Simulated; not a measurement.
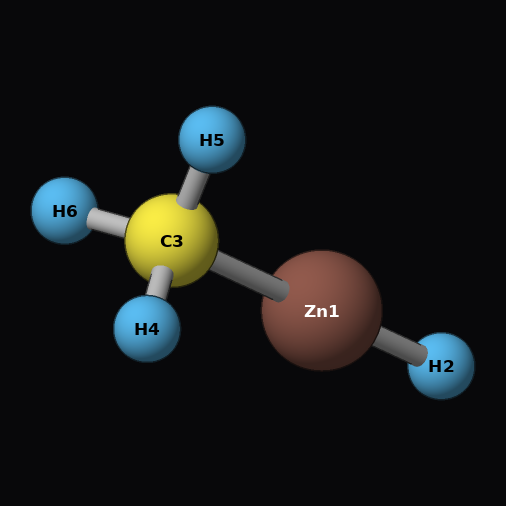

The questions are on Mulliken charges. The geometry was computed by an optimisation with PBE0-D4/def2-TZVP. Method: RKS PBE0-D4/def2-TZVP.

Give the Mulliken charges atom by atom.

```tsv
atom	value (e)
Zn1	0.27
H2	−0.07
C3	−0.61
H4	0.13
H5	0.13
H6	0.13
```

Mulliken values depend strongly on the basis set and can even reverse the polarity of a bond.

Timing: a run of the PBE0-D4/def2-TZVP relaxation behind this (6 atoms in its input) took 6 s on 4 threads of Arm Neoverse V2. The host was shared, so the time is rough. The program was a development build.
